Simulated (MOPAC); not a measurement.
# C2H6BFS (SMILES CSB(C)F) at PM6-DH+

Aim: the adiabatic ionisation energy of C2H6BFS at PM6-DH+, from 2 runs. 

The results are computed with MOPAC 23.2.5.

3 further runs of the same task are left out: 2 that didn't finish, 1 set aside as unsound or not needed.

### Step 1. The structure to begin with

C2H6BFS has 11 atoms, charge 0, and is taken as a singlet. SMILES: `CSB(C)F`. All atoms were displaced at random from a relaxed shape. This is a higher conformer, about 7 kJ/mol above the lowest found by a separate search. The run starts from this shape.

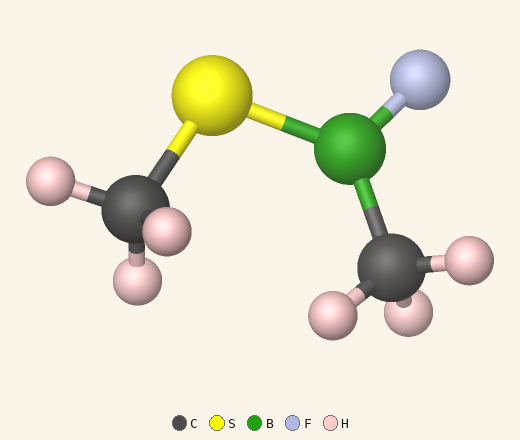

The structure, seen from a chosen angle (carbon dark grey, sulfur yellow, boron green, fluorine light blue, hydrogen pink).

### Step 2. A structure relaxation at PM6-DH+

Contents of input.mop:

```
PM6-DH+ PRECISE EF CYCLES=300 GNORM=0.05 BONDS DISP AUX(PRECISION=6) T=10M THREADS=1
PM6-DH+ optimise
CSB(C)F
C -0.352443 1 1.348891 1 1.131463 1
S -0.529542 1 1.469374 1 -0.677955 1
B -0.010954 1 -0.153016 1 -1.273325 1
C 0.455710 1 -1.384672 1 -0.399986 1
F -0.069706 1 -0.297142 1 -2.571602 1
H -0.704755 1 2.299449 1 1.530080 1
H 0.655271 1 1.163129 1 1.420650 1
H -0.994077 1 0.559387 1 1.526810 1
H 1.340656 1 -1.819911 1 -0.854057 1
H 0.626479 1 -1.147078 1 0.641904 1
H -0.342114 1 -2.147119 1 -0.449256 1
```

Started as:

```sh
$ mopac input.mop
```

input.out:

```text
MOPAC v23.2.5
PM6-DH+ CALCULATION RESULTS

 *  PM6-DH+    - CORRECT DISPERSION AND HYDROGEN BOND TERMS USING PM6-DH+
 *  PRECISE    - TIGHTER CRITERIA TO BE USED
 *  EF         - USE EF ROUTINE FOR MINIMUM SEARCH
 *  THREADS=1  - MULTI-THREADING NOT USED
 *  CYCLES=    - DO A MAXIMUM OF 300 STEPS
 *  GNORM      - EXIT WHEN GRADIENT NORM DROPS BELOW 0.050
 *  AUX        - OUTPUT AUXILIARY INFORMATION
 *  DISP       - PRINT DISPERSION AND HYDROGEN BOND ENERGIES
 *  BONDS      - FINAL BOND-ORDER MATRIX TO BE PRINTED
PM6-DH+ PRECISE EF CYCLES=300 GNORM=0.05 BONDS DISP AUX(PRECISION=6) T=10M THREADS=1
 PM6-DH+ optimise
 CSB(C)F
   ATOM   CHEMICAL          X               Y               Z
  NUMBER   SYMBOL      (ANGSTROMS)     (ANGSTROMS)     (ANGSTROMS)

     1       C         -0.35244300  *   1.34889100  *   1.13146300  *
     2       S         -0.52954200  *   1.46937400  *  -0.67795500  *
     3       B         -0.01095400  *  -0.15301600  *  -1.27332500  *
     4       C          0.45571000  *  -1.38467200  *  -0.39998600  *
     5       F         -0.06970600  *  -0.29714200  *  -2.57160200  *
     6       H         -0.70475500  *   2.29944900  *   1.53008000  *
     7       H          0.65527100  *   1.16312900  *   1.42065000  *
     8       H         -0.99407700  *   0.55938700  *   1.52681000  *
     9       H          1.34065600  *  -1.81991100  *  -0.85405700  *
    10       H          0.62647900  *  -1.14707800  *   0.64190400  *
    11       H         -0.34211400  *  -2.14711900  *  -0.44925600  *

          CARTESIAN COORDINATES

    NO.       ATOM           X           Y           Z

     1         C         -0.3524      1.3489      1.1315
     2         S         -0.5295      1.4694     -0.6780
     3         B         -0.0110     -0.1530     -1.2733
     4         C          0.4557     -1.3847     -0.4000
     5         F         -0.0697     -0.2971     -2.5716
     6         H         -0.7048      2.2994      1.5301
     7         H          0.6553      1.1631      1.4206
     8         H         -0.9941      0.5594      1.5268
     9         H          1.3407     -1.8199     -0.8541
    10         H          0.6265     -1.1471      0.6419
    11         H         -0.3421     -2.1471     -0.4493

 "Third-Generation Hydrogen-Bonding Corrections for Semiempirical QM Methods and Force Fields"

           Empirical Formula: C2 H6 S B F  =    11 atoms

      MOLECULAR POINT GROUP   :   C1

      RHF CALCULATION, NO. OF DOUBLY OCCUPIED LEVELS = 15

          Geometry optimization using EF

          DIAGONAL MATRIX USED AS START HESSIAN

 CYCLE:     1 TIME:   0.008 TIME LEFT: 10.00M  GRAD.:    52.460 HEAT: -115.0719
 CYCLE:     2 TIME:   0.016 TIME LEFT: 10.00M  GRAD.:    43.489 HEAT: -115.4464
 CYCLE:     3 TIME:   0.008 TIME LEFT: 10.00M  GRAD.:    36.024 HEAT: -115.5191
 CYCLE:     4 TIME:   0.008 TIME LEFT: 10.00M  GRAD.:    28.861 HEAT: -115.7509
 CYCLE:     5 TIME:   0.008 TIME LEFT: 10.00M  GRAD.:    17.453 HEAT: -115.9846
 CYCLE:     6 TIME:   0.000 TIME LEFT: 10.00M  GRAD.:     7.421 HEAT: -116.1152
 CYCLE:     7 TIME:   0.008 TIME LEFT: 10.00M  GRAD.:     5.848 HEAT: -116.1376
 CYCLE:     8 TIME:   0.008 TIME LEFT: 10.00M  GRAD.:     3.989 HEAT: -116.1517
 CYCLE:     9 TIME:   0.008 TIME LEFT: 10.00M  GRAD.:     4.613 HEAT: -116.1548
 CYCLE:    10 TIME:   0.000 TIME LEFT: 10.00M  GRAD.:     2.317 HEAT: -116.1656
 CYCLE:    11 TIME:   0.008 TIME LEFT: 10.00M  GRAD.:     2.183 HEAT: -116.1696
 CYCLE:    12 TIME:   0.008 TIME LEFT: 10.00M  GRAD.:     1.399 HEAT: -116.1723
 CYCLE:    13 TIME:   0.008 TIME LEFT: 10.00M  GRAD.:     1.281 HEAT: -116.1747
 CYCLE:    14 TIME:   0.000 TIME LEFT: 10.00M  GRAD.:     1.083 HEAT: -116.1770
 CYCLE:    15 TIME:   0.008 TIME LEFT: 10.00M  GRAD.:     1.045 HEAT: -116.1800
 CYCLE:    16 TIME:   0.008 TIME LEFT: 10.00M  GRAD.:     0.618 HEAT: -116.1811
 CYCLE:    17 TIME:   0.000 TIME LEFT: 10.00M  GRAD.:     0.462 HEAT: -116.1819
 CYCLE:    18 TIME:   0.016 TIME LEFT: 10.00M  GRAD.:     0.575 HEAT: -116.1832
 CYCLE:    19 TIME:   0.008 TIME LEFT: 10.00M  GRAD.:     0.712 HEAT: -116.1846
 CYCLE:    20 TIME:   0.000 TIME LEFT: 10.00M  GRAD.:     0.626 HEAT: -116.1859
 CYCLE:    21 TIME:   0.008 TIME LEFT: 10.00M  GRAD.:     0.398 HEAT: -116.1867
 CYCLE:    22 TIME:   0.008 TIME LEFT: 10.00M  GRAD.:     0.237 HEAT: -116.1870
 CYCLE:    23 TIME:   0.000 TIME LEFT: 10.00M  GRAD.:     0.172 HEAT: -116.1871
 CYCLE:    24 TIME:   0.008 TIME LEFT: 10.00M  GRAD.:     0.135 HEAT: -116.1872
 CYCLE:    25 TIME:   0.008 TIME LEFT: 10.00M  GRAD.:     0.110 HEAT: -116.1872
 CYCLE:    26 TIME:   0.000 TIME LEFT: 10.00M  GRAD.:     0.098 HEAT: -116.1872
 CYCLE:    27 TIME:   0.008 TIME LEFT: 10.00M  GRAD.:     0.101 HEAT: -116.1873
 CYCLE:    28 TIME:   0.008 TIME LEFT: 10.00M  GRAD.:     0.145 HEAT: -116.1873
 CYCLE:    29 TIME:   0.000 TIME LEFT: 10.00M  GRAD.:     0.161 HEAT: -116.1873
 CYCLE:    30 TIME:   0.008 TIME LEFT: 10.00M  GRAD.:     0.193 HEAT: -116.1875
 CYCLE:    31 TIME:   0.008 TIME LEFT: 10.00M  GRAD.:     0.296 HEAT: -116.1876
 CYCLE:    32 TIME:   0.008 TIME LEFT: 10.00M  GRAD.:     0.349 HEAT: -116.1878
 CYCLE:    33 TIME:   0.008 TIME LEFT: 10.00M  GRAD.:     0.670 HEAT: -116.1879
 CYCLE:    34 TIME:   0.000 TIME LEFT: 10.00M  GRAD.:     0.377 HEAT: -116.1884
 CYCLE:    35 TIME:   0.008 TIME LEFT: 10.00M  GRAD.:     0.290 HEAT: -116.1887
 CYCLE:    36 TIME:   0.008 TIME LEFT: 10.00M  GRAD.:     0.314 HEAT: -116.1895
 CYCLE:    37 TIME:   0.000 TIME LEFT: 10.00M  GRAD.:     0.423 HEAT: -116.1900
 CYCLE:    38 TIME:   0.008 TIME LEFT: 10.00M  GRAD.:     1.286 HEAT: -116.1907
 CYCLE:    39 TIME:   0.008 TIME LEFT: 10.00M  GRAD.:     0.403 HEAT: -116.1916
 CYCLE:    40 TIME:   0.008 TIME LEFT: 10.00M  GRAD.:     0.338 HEAT: -116.1920
 CYCLE:    41 TIME:   0.008 TIME LEFT: 10.00M  GRAD.:     1.109 HEAT: -116.1915
 CYCLE:    42 TIME:   0.008 TIME LEFT: 10.00M  GRAD.:     0.381 HEAT: -116.1930
 CYCLE:    43 TIME:   0.008 TIME LEFT: 10.00M  GRAD.:     0.336 HEAT: -116.1932
 CYCLE:    44 TIME:   0.008 TIME LEFT: 10.00M  GRAD.:     2.135 HEAT: -116.1911
 CYCLE:    45 TIME:   0.008 TIME LEFT: 10.00M  GRAD.:     0.374 HEAT: -116.1939
 CYCLE:    46 TIME:   0.008 TIME LEFT: 10.00M  GRAD.:     0.438 HEAT: -116.1942
 CYCLE:    47 TIME:   0.008 TIME LEFT:  9.99M  GRAD.:     1.763 HEAT: -116.1948
 CYCLE:    48 TIME:   0.008 TIME LEFT:  9.99M  GRAD.:     0.714 HEAT: -116.1964
 CYCLE:    49 TIME:   0.008 TIME LEFT:  9.99M  GRAD.:     0.437 HEAT: -116.1984
 CYCLE:    50 TIME:   0.008 TIME LEFT:  9.99M  GRAD.:     0.753 HEAT: -116.2091
 CYCLE:    51 TIME:   0.008 TIME LEFT:  9.99M  GRAD.:     1.730 HEAT: -116.2134
 CYCLE:    52 TIME:   0.008 TIME LEFT:  9.99M  GRAD.:     1.133 HEAT: -116.2149
 CYCLE:    53 TIME:   0.008 TIME LEFT:  9.99M  GRAD.:     1.243 HEAT: -116.2160
 CYCLE:    54 TIME:   0.000 TIME LEFT:  9.99M  GRAD.:     2.001 HEAT: -116.2123
 CYCLE:    55 TIME:   0.008 TIME LEFT:  9.99M  GRAD.:     0.295 HEAT: -116.2169
 CYCLE:    56 TIME:   0.008 TIME LEFT:  9.99M  GRAD.:     0.866 HEAT: -116.2175
 CYCLE:    57 TIME:   0.008 TIME LEFT:  9.99M  GRAD.:     1.138 HEAT: -116.2185
 CYCLE:    58 TIME:   0.008 TIME LEFT:  9.99M  GRAD.:     1.719 HEAT: -116.2240
 CYCLE:    59 TIME:   0.008 TIME LEFT:  9.99M  GRAD.:     1.516 HEAT: -116.2246
 CYCLE:    60 TIME:   0.000 TIME LEFT:  9.99M  GRAD.:     4.517 HEAT: -116.2217
 CYCLE:    61 TIME:   0.008 TIME LEFT:  9.99M  GRAD.:     2.093 HEAT: -116.2281
 CYCLE:    62 TIME:   0.008 TIME LEFT:  9.99M  GRAD.:     1.140 HEAT: -116.2343
 CYCLE:    63 TIME:   0.008 TIME LEFT:  9.99M  GRAD.:     0.503 HEAT: -116.2364
 CYCLE:    64 TIME:   0.000 TIME LEFT:  9.99M  GRAD.:     1.048 HEAT: -116.2376
 CYCLE:    65 TIME:   0.008 TIME LEFT:  9.99M  GRAD.:     1.461 HEAT: -116.2392
 CYCLE:    66 TIME:   0.008 TIME LEFT:  9.99M  GRAD.:     1.375 HEAT: -116.2419
 CYCLE:    67 TIME:   0.008 TIME LEFT:  9.99M  GRAD.:     2.742 HEAT: -116.2384
 CYCLE:    68 TIME:   0.000 TIME LEFT:  9.99M  GRAD.:     0.618 HEAT: -116.2451
 CYCLE:    69 TIME:   0.008 TIME LEFT:  9.99M  GRAD.:     0.546 HEAT: -116.2458
 CYCLE:    70 TIME:   0.008 TIME LEFT:  9.99M  GRAD.:     3.130 HEAT: -116.2422
 CYCLE:    71 TIME:   0.008 TIME LEFT:  9.99M  GRAD.:     0.966 HEAT: -116.2467
 CYCLE:    72 TIME:   0.000 TIME LEFT:  9.99M  GRAD.:     0.448 HEAT: -116.2473
 CYCLE:    73 TIME:   0.008 TIME LEFT:  9.99M  GRAD.:     0.566 HEAT: -116.2479
 CYCLE:    74 TIME:   0.008 TIME LEFT:  9.99M  GRAD.:     0.723 HEAT: -116.2484
 CYCLE:    75 TIME:   0.000 TIME LEFT:  9.99M  GRAD.:     0.353 HEAT: -116.2490
 CYCLE:    76 TIME:   0.008 TIME LEFT:  9.99M  GRAD.:     0.413 HEAT: -116.2494
 CYCLE:    77 TIME:   0.008 TIME LEFT:  9.99M  GRAD.:     0.266 HEAT: -116.2495
 CYCLE:    78 TIME:   0.008 TIME LEFT:  9.99M  GRAD.:     0.138 HEAT: -116.2496
 CYCLE:    79 TIME:   0.000 TIME LEFT:  9.99M  GRAD.:     2.809 HEAT: -116.2439
 CYCLE:    80 TIME:   0.008 TIME LEFT:  9.99M  GRAD.:     0.120 HEAT: -116.2497
 CYCLE:    81 TIME:   0.008 TIME LEFT:  9.99M  GRAD.:     0.058 HEAT: -116.2497
 CYCLE:    82 TIME:   0.000 TIME LEFT:  9.99M  GRAD.:     0.041 HEAT: -116.2497

     GRADIENT =  0.04068 IS LESS THAN CUTOFF =  0.05000

 -------------------------------------------------------------------------------
 PM6-DH+ PRECISE EF CYCLES=300 GNORM=0.05 BONDS DISP AUX(PRECISION=6) T=10M THREADS=1
 PM6-DH+ optimise
 CSB(C)F

     GEOMETRY OPTIMISED USING EIGENVECTOR FOLLOWING (EF).
     SCF FIELD WAS ACHIEVED

                              PM6-DH+ CALCULATION

          FINAL HEAT OF FORMATION =       -116.24968 KCAL/MOL =    -486.38868 KJ/MOL

          TOTAL ENERGY            =     -23759.26602 KCAL/MOL = ELECTRONIC ENERGY + CORE-CORE REPULSION
          ENERGY OF ATOMS         =      23643.57271 KCAL/MOL
                              SUM =       -115.69330 KCAL/MOL
          DISPERSION ENERGY       =         -0.55638 KCAL/MOL
                              SUM =       -116.24968 KCAL/MOL = FINAL HEAT OF FORMATION

          TOTAL ENERGY            =      -1030.29929 EV
          ELECTRONIC ENERGY       =      -3060.22276 EV
          CORE-CORE REPULSION     =       2029.92348 EV
          COSMO AREA              =        126.20 SQUARE ANGSTROMS
          COSMO VOLUME            =        115.97 CUBIC ANGSTROMS

          GRADIENT NORM           =          0.04068          =       0.01227 PER ATOM
          IONIZATION POTENTIAL    =          9.217633 EV
          HOMO LUMO ENERGIES (EV) =         -9.218  0.271
          NO. OF FILLED LEVELS    =         15
          MOLECULAR WEIGHT        =         91.9378         POINT GROUP:  C1

          MOLECULAR DIMENSIONS (Angstroms)

            Atom       Atom       Distance
            H     9    H     6     5.38402
            F     5    H     7     3.24521
            H    11    F     5     1.94513

          SCF CALCULATIONS        =         91

          WALL-CLOCK TIME         =      0.531 SECONDS
          COMPUTATION TIME        =      0.440 SECONDS

   ATOM   CHEMICAL          X               Y               Z
  NUMBER   SYMBOL      (ANGSTROMS)     (ANGSTROMS)     (ANGSTROMS)

     1       C         -0.41715765  *   1.32092290  *   1.11916614  *
     2       S         -0.52505476  *   1.44567099  *  -0.67680883  *
     3       B          0.01173153  *  -0.15854276  *  -1.27356687  *
     4       C          0.45157212  *  -1.38105509  *  -0.39730316  *
     5       F         -0.00647895  *  -0.24061500  *  -2.60395676  *
     6       H         -0.83131503  *   2.24646307  *   1.54466452  *
     7       H          0.61892497  *   1.22674771  *   1.46281624  *
     8       H         -0.99742941  *   0.48046954  *   1.51505982  *
     9       H          0.91715149  *  -2.16126516  *  -1.00533594  *
    10       H          1.16258449  *  -1.08002484  *   0.37396799  *
    11       H         -0.42488020  *  -1.81410572  *   0.09294600  *

                             CARTESIAN COORDINATES

   1    C       -0.417157648     1.320922901     1.119166137
   2    S       -0.525054756     1.445670991    -0.676808827
   3    B        0.011731528    -0.158542761    -1.273566871
   4    C        0.451572123    -1.381055093    -0.397303164
   5    F       -0.006478952    -0.240615001    -2.603956764
   6    H       -0.831315032     2.246463070     1.544664525
   7    H        0.618924973     1.226747711     1.462816241
   8    H       -0.997429415     0.480469538     1.515059817
   9    H        0.917151488    -2.161265161    -1.005335943
  10    H        1.162584494    -1.080024839     0.373967987
  11    H       -0.424880195    -1.814105716     0.092945996

           Empirical Formula: C2 H6 S B F  =    11 atoms

      MOLECULAR POINT GROUP   :   C1

                  EIGENVALUES
 -40.81274 -29.66860 -24.98083 -23.46640 -17.49710 -16.27102 -15.91352 -15.05333
 -14.72660 -13.97273 -13.80754 -12.93268 -12.67347 -10.05493  -9.21763   0.27139
   0.48699   0.59187   2.16270   2.39250   2.47818   2.62141   2.95994   3.76548
   4.45545   5.17185   5.20235   5.57034   5.68410   6.01486   6.73588

              NET ATOMIC CHARGES AND DIPOLE CONTRIBUTIONS

  ATOM NO.   TYPE          CHARGE      No. of ELECS.   s-Pop       p-Pop       d-Pop
    1          C          -0.494082        4.4941     1.09957     3.39451
    2          S          -0.169306        6.1693     1.91891     4.13081     0.11959
    3          B           0.512968        2.4870     0.99044     1.49659
    4          C          -0.635768        4.6358     1.09721     3.53856
    5          F          -0.264943        7.2649     1.94942     5.31552
    6          H           0.181650        0.8184     0.81835
    7          H           0.172070        0.8279     0.82793
    8          H           0.172292        0.8277     0.82771
    9          H           0.175936        0.8241     0.82406
   10          H           0.172542        0.8275     0.82746
   11          H           0.176641        0.8234     0.82336
 DIPOLE           X         Y         Z       TOTAL
 POINT-CHG.     0.414    -1.067     2.633     2.871
 HYBRID        -0.003     0.007     0.335     0.335
 SUM            0.411    -1.059     2.968     3.178

          ATOMIC ORBITAL ELECTRON POPULATIONS

     Atom    s        px        py        pz      x^2-y^2     xz        z^2       yz        xy
    1  C   1.09957   1.19149   1.19566   1.00736
    2  S   1.91891   1.79520   1.36750   0.96811   0.01826   0.01314   0.04963   0.02537   0.01318
    3  B   0.99044   0.30341   0.60609   0.58709
    4  C   1.09721   1.17681   1.17648   1.18527
    5  F   1.94942   1.91751   1.96002   1.43799
    6  H   0.81835
    7  H   0.82793
    8  H   0.82771
    9  H   0.82406
   10  H   0.82746
   11  H   0.82336

          BONDING CONTRIBUTION OF EACH M.O.

  0.2593  0.9789  2.0091  1.6502  1.4979  0.5140  0.5679  1.7096  1.7516  1.8276
  1.9007  1.7227  1.7766  1.3618  0.5345 -1.8497 -1.0066 -0.8357 -0.5937 -0.1988
 -0.0480 -0.0701 -0.9335 -1.4092 -1.6053 -1.9283 -1.9314 -1.9279 -1.9347 -1.9070
 -1.8826

            (VALENCIES)   BOND ORDERS

     1  C     (3.910)     2  S 1.014     7  H 0.963     8  H 0.962     6  H 0.954

     2  S     (2.214)     3  B 1.100     1  C 1.014     5  F 0.038     4  C 0.036

     3  B     (3.145)     2  S 1.100     5  F 1.012     4  C 0.985    11  H 0.017    10  H 0.011

     4  C     (3.892)     3  B 0.985     9  H 0.955    10  H 0.951    11  H 0.943     2  S 0.036     5  F 0.021

     5  F     (1.086)     3  B 1.012     2  S 0.038     4  C 0.021

     6  H     (0.967)     1  C 0.954

     7  H     (0.970)     1  C 0.963

     8  H     (0.970)     1  C 0.962

     9  H     (0.969)     4  C 0.955

    10  H     (0.970)     4  C 0.951     3  B 0.011

    11  H     (0.969)     4  C 0.943     3  B 0.017

 *                    *
 * JOB ENDED NORMALLY *
 *                    *

 TOTAL JOB TIME:             0.54 SECONDS

 == MOPAC DONE ==
```

Wall time 0.56 s (1 thread of Arm Neoverse N1, shared host).

The path in brief:

| step | energy from the first frame kept (eV) | largest force (eV/Å) |
| --- | --- | --- |
| 0 | 0.0000 | 1.2797 |
| 4 | -0.0396 | 0.3698 |
| 8 | -0.0470 | 0.1186 |
| 12 | -0.0478 | 0.0260 |
| 16 | -0.0481 | 0.0138 |
| 20 | -0.0483 | 0.0114 |
| 24 | -0.0484 | 0.0028 |
| 28 | -0.0484 | 0.0039 |
| 32 | -0.0484 | 0.0163 |
| 36 | -0.0485 | 0.0074 |
| 40 | -0.0486 | 0.0225 |
| 44 | -0.0487 | 0.0113 |
| 48 | -0.0489 | 0.0113 |
| 52 | -0.0496 | 0.0327 |
| 56 | -0.0497 | 0.0291 |
| 60 | -0.0501 | 0.0556 |
| 64 | -0.0506 | 0.0387 |
| 68 | -0.0509 | 0.0135 |
| 72 | -0.0510 | 0.0172 |
| 76 | -0.0511 | 0.0084 |
| 80 | -0.0511 | 0.0016 |
| 81 | -0.0511 | 0.0009 |

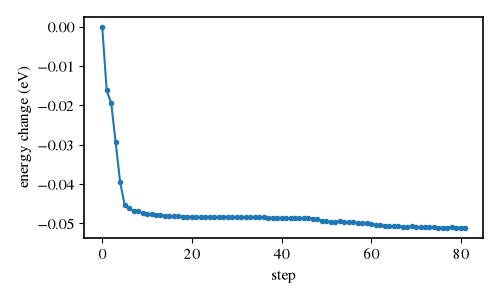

Energy along the run.

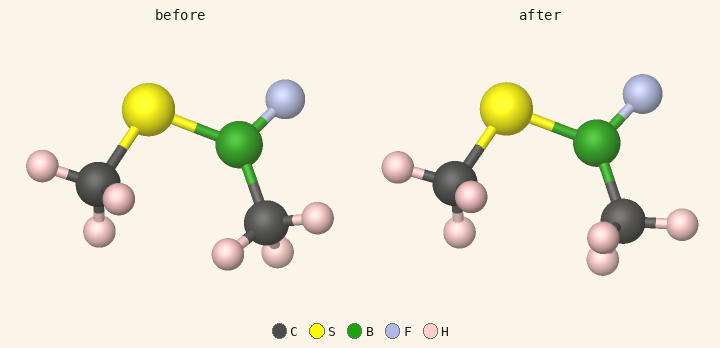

Before and after, at one scale.

After the run. Bond lengths: C1–S2 1.804 Å, S2–B3 1.794 Å, B3–C4 1.567 Å, B3–F5 1.333 Å, C1–H6 1.100 Å, C1–H7 1.096 Å, C1–H8 1.095 Å, C4–H9 1.093 Å, C4–H10 1.091 Å, C4–H11 1.094 Å. Some angles: C1–S2–B3 104.6°, S2–B3–C4 126.6°, S2–B3–F5 112.5°, C4–B3–F5 120.9°, S2–C1–H6 107.7°, S2–C1–H7 112.0°, S2–C1–H8 112.4°, B3–C4–H9 111.4°, B3–C4–H10 111.3°, B3–C4–H11 109.5°.

[end of part 1 of 2]
